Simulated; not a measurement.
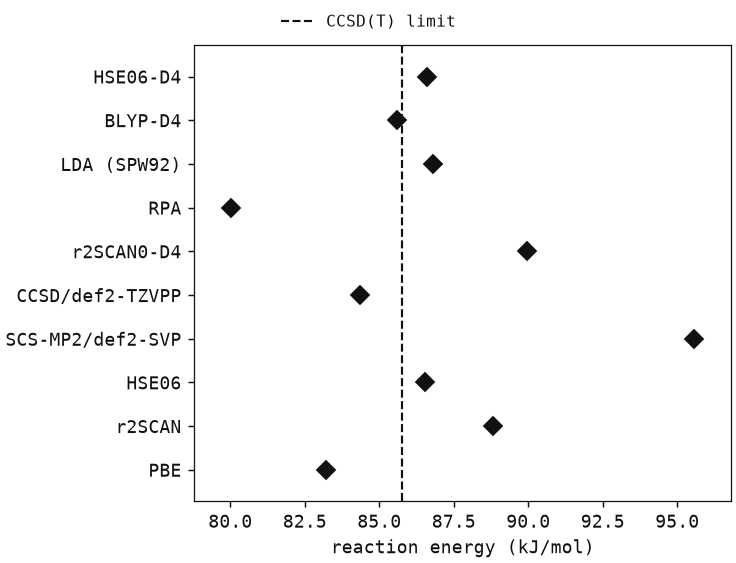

Electronic reaction energy of SnH₂Br₂ ([Br][SnH2][Br]) + CH₅NSi (C[Si]N) [singlet] → SnNH₄Br ([NH2][SnH2][Br]) + CH₃BrSi (C[Si]Br) [singlet] (SMILES in brackets) at several levels (functionals in def2-TZVPP unless a basis is named), isolated molecules at PBE0-D4 triple-zeta geometries, minima by their frequencies, no zero-point or thermal terms. The line is frozen-core CCSD(T) at the basis limit (MP2 extrapolated from triple and quadruple zeta, plus CCSD(T) less MP2 in a smaller set). RPA holds a correlation term that converges slowly with the basis, so part of the distance to the limit is basis error. No dispersion term is added to HSE06, r2SCAN and PBE. The distance of CCSD/def2-TZVPP and SCS-MP2/def2-SVP to the limit includes basis error. Core potentials past Kr.

Question: What do zero-point energy and temperature add?

Answer: Zero-point change −4.7 kJ/mol; at 298.15 K and 1 bar the CCSD(T) limit plus thermal terms gives an enthalpy of reaction of 82.6 and a free energy of 77.4 kJ/mol (harmonic PBE0-D4 modes, ideal gas).

Question: What range do the values span, the line included?

Answer: From 80.0 kJ/mol (RPA) to 95.6 kJ/mol (SCS-MP2/def2-SVP).

Known limits of this run: no scalar relativity up to krypton; outer-core shells are correlated without core-valence functions, which makes the correlated values less sure; spin-orbit coupling is left out, and with Sn it can shift these values.
